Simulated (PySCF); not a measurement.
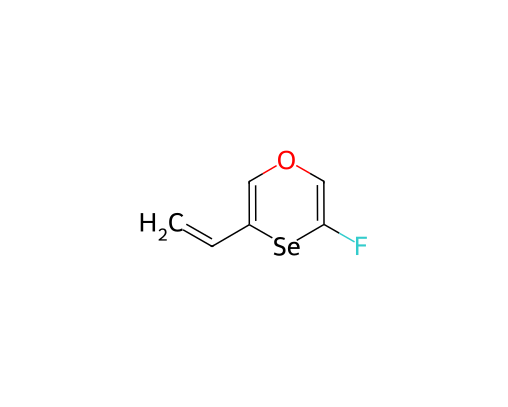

2D structure.

**Write the SMILES.**

C=CC1=COC=C(F)[Se]1

**What is the molecular formula?**

C6H5FOSe.

**An optimisation with GFN2-xTB gave a structure of which point group?**

Cs. Other conformers may differ.

The parts below concern this one geometry. Atoms keep their numbers from picture to picture. Computed geometry: GFN2-xTB optimisation. No frequency run is at hand to confirm it as a minimum.

Spin–spin coupling

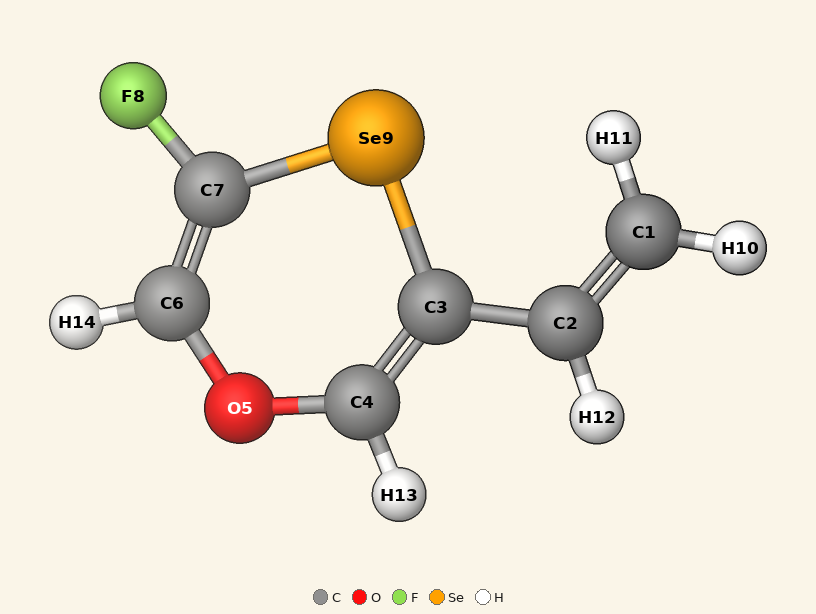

No frequency run is at hand to confirm it as a minimum. Method: B3LYP/pcJ-1 (pcSseg-1 on Se) indirect spin-spin coupling, non-relativistic, gas phase (PySCF 2.14.0). Isotopes: 13C, 19F, 1H, 17O.

Give the spin–spin coupling constants of these pairs, with the number of bonds between them: C7/F8, C6/F8, C3/F8, O5/F8, F8/H14.

```json
{"pair": "C7, F8", "bonds apart": "1", "J (Hz)": "−367.5"}
{"pair": "C6, F8", "bonds apart": "2", "J (Hz)": "40.5"}
{"pair": "C3, F8", "bonds apart": "3", "J (Hz)": "11.1"}
{"pair": "O5, F8", "bonds apart": "3", "J (Hz)": "19.1"}
{"pair": "F8, H14", "bonds apart": "3", "J (Hz)": "10.8"}
```

Density functionals are unreliable for couplings to fluorine, so those rows may be far off.

Electronic properties

No frequency run is at hand to confirm it as a minimum. Level of theory: B3LYP/pcJ-1 (pcSseg-1 on Se), gas phase (PySCF 2.14.0).

**Estimate the LUMO energy (Kohn–Sham orbital).**

−1.36 eV.

**What is the dipole moment?**

1.72 D.

**What is the HOMO energy (Kohn–Sham orbital)?**

−5.48 eV.

Quadrupole coupling

No frequency run is at hand to confirm it as a minimum. Electric field gradients from the ground-state density, B3LYP/pcJ-1 (pcSseg-1 on Se) (PySCF 2.14.0), non-relativistic apart from any core potentials.

Give the largest field-gradient component, the quadrupole coupling constant and the asymmetry for 17O at O5 (Q = −25.6 mb).

| atom | V_zz (a.u.) | e²qQ/h (MHz) | η |
| --- | --- | --- | --- |
| O5 | 1.837 | −11.05 | 0.53 |

The geometry is semi-empirical. Around Se such bond lengths and angles can be off by a tenth of an ångström or more and by several degrees, and values that hang on the shape move with them.

Timing: the PySCF run behind this (14 atoms in its input) took 2.6 min of wall time on one thread (processor not recorded).
